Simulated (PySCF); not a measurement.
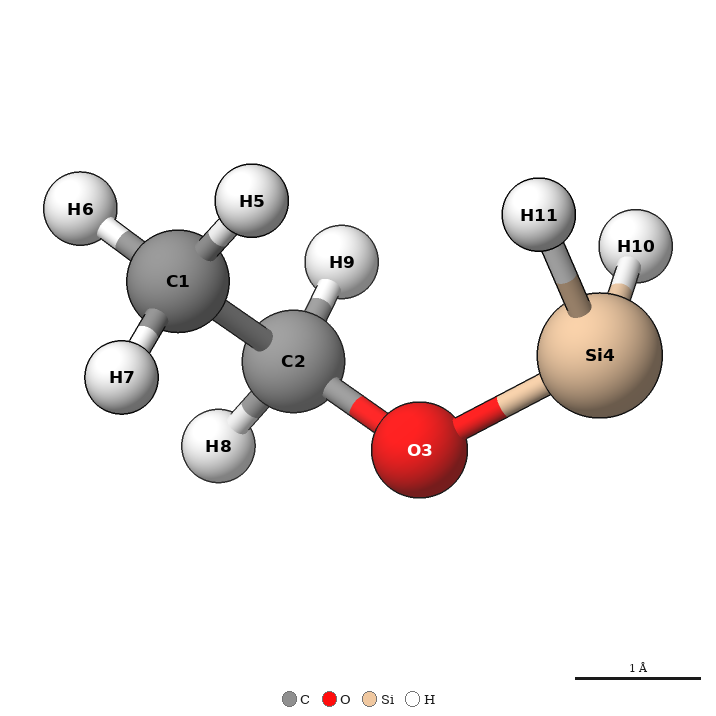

The atoms are numbered. Charge −1, singlet. Geometry: an end point of a reaction path computed with GFN2-xTB.

What are the angles C2–C1–H5, C2–C1–H6, C2–C1–H7, C1–C2–O3, C1–C2–H8, C1–C2–H9, O3–C2–H8, O3–C2–H9, C2–O3–Si4, O3–Si4–H10, O3–Si4–H11?

```csv
angle,degrees
C2–C1–H5,108.5
C2–C1–H6,111.2
C2–C1–H7,109.8
C1–C2–O3,112.9
C1–C2–H8,108.5
C1–C2–H9,108.2
O3–C2–H8,108.9
O3–C2–H9,111.4
C2–O3–Si4,121.4
O3–Si4–H10,100.3
O3–Si4–H11,103.4
```

The PBE0/pcSseg-1 NMR shielding run behind this (11 atoms in its input) took 6.7 s of wall time on one thread of Intel Xeon Platinum 8488C, with a peak memory of 0.54 GiB. The host was shared with other jobs, which can slow a run.
